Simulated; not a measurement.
# CH$_{3}$Cl$_{3}$SSn (charge +1): single-point calculation

System: CH$_{3}$Cl$_{3}$SSn, charge +1, multiplicity 2.
Method: UKS B97/def2-TZVPP.

The geometry comes from this level: PBE0-D4/def2-TZVP.

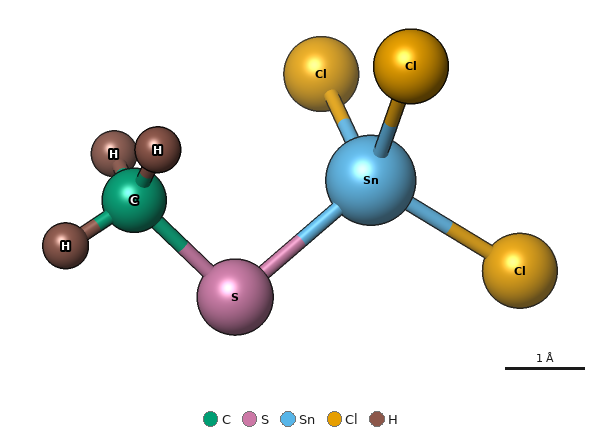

*The structure as given in the input (ball-and-stick view, seen at a tilt). Sticks mark near contacts.*

Bond lengths as drawn: Cl–Sn 2.30 to 2.31 Å, C–H 1.09 Å, C–S 1.82 Å and S–Sn 2.36 Å.

Input
```yaml
crystal:
  periodic: [false, false, false]
  atoms:
    - {symbol: C, position_ang: [0.060398, -1.480599, 0.814738]}
    - {symbol: S, position_ang: [1.341451, -0.671547, -0.193898]}
    - {symbol: Sn, position_ang: [0.138555, 1.268107, -0.780526]}
    - {symbol: Cl, position_ang: [-1.814687, 0.745988, -1.895177]}
    - {symbol: Cl, position_ang: [1.408227, 2.642840, -2.111445]}
    - {symbol: Cl, position_ang: [-0.527938, 2.447360, 1.089046]}
    - {symbol: H, position_ang: [-0.200342, -0.876940, 1.682805]}
    - {symbol: H, position_ang: [-0.825328, -1.707028, 0.223014]}
    - {symbol: H, position_ang: [0.508263, -2.414582, 1.154144]}
basis:
  gaussian: {orbitals: def2-TZVPP}
total_charge: 1
magnetization: {spin_polarized: true, initial_magnetization: 1}
hamiltonian: {xc: {name: B97}}
multiplicity: 3
```

Run on 4 threads of Arm Neoverse V2, 23 GiB of memory available, shared host.

Launched with:
```bash
dft run in.yaml --threads 4 --pin off --events-out ev --progress --plain --max-ram 11315MiB
```

What the program printed
```
Error: YAML parse error: error: line 18 column 1: unknown field `multiplicity`, expected one of crystal, accuracy, basis, kpoints, hamiltonian, magnetization, projection, total_charge, correlation, batch, efield, external_charges, scf, relax, neb, saddle, md, ramp, phonons, dielectric, real_time, elastic, magnetic_configurations, gw, evaluate, workflow, output, checkpoint, execution
  --> <input>:18:1
   |
16 | magnetization: {spin_polarized: true, initial_magnetization: 1}
17 | hamiltonian: {xc: {name: B97}}
18 | multiplicity: 3
   | ^ unknown field `multiplicity`, expected one of crystal, accuracy, basis, kpoints, hamiltonian, magnetization, projection, total_charge, correlation, batch, efield, external_charges, scf, relax, neb, saddle, md, ramp, phonons, dielectric, real_time, elastic, magnetic_configurations, gw, evaluate, workflow, output, checkpoint, execution
```

Outcome

| quantity | value |
| --- | --- |
| outcome | refused by the program |

Diagnosis

The input was spoiled on purpose: key. The program refused the input: “YAML parse error: error: line 18 column 1: unknown field `multiplicity`, expected one of crystal, accuracy, basis, kpoints, hamiltonian, magnetization, projection, total_charge, correlation, batch, efield, external_charges, scf, relax, neb, saddle, md, ramp, phonons, dielectric, real_time, elastic, …”

The run behind this (9 atoms in its input) lasted 0.05 s of wall time on 4 threads of Arm Neoverse V2. The machine was shared, and the program was a development build.
